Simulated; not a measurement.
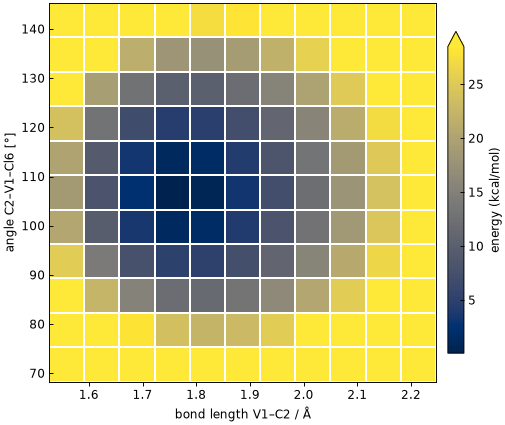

Energy landscape of V(CH2)Cl3. 
- Coordinates scanned: (1) bond length V1–C2; (2) angle C2–V1–Cl6.
- Nothing is relaxed (all other coordinates rigid).
- The grid has 11 × 11 points.
- Energies: kcal/mol, counted from the relaxed molecule at the same level.
- These are results of RKS PBE-D4/def2-SVP, not measurements.

Drawn: one coloured cell a grid point, one colour for all values above the top of the scale. 

> Where are the wells?

The lowest grid point is at bond length V1–C2 = 1.755 Å, angle C2–V1–Cl6 = 106.8°, 0.08 kcal/mol from the relaxed molecule at the same level. No other kind of well shows on this grid. The highest grid point, bond length V1–C2 = 1.559 Å, angle C2–V1–Cl6 = 71.8°, lies 71.8 kcal/mol above the lowest. Round the minimum the two coordinates are nearly uncoupled.

Each point was launched as `dft run input.yaml --threads 1 --pin off --max-ram 2560MiB --backend cpu --events-out ev --progress --plain --runs-dir out`. Time for the 121 points that were run: 18 min on 1 thread of Arm Neoverse V1, on a shared host.
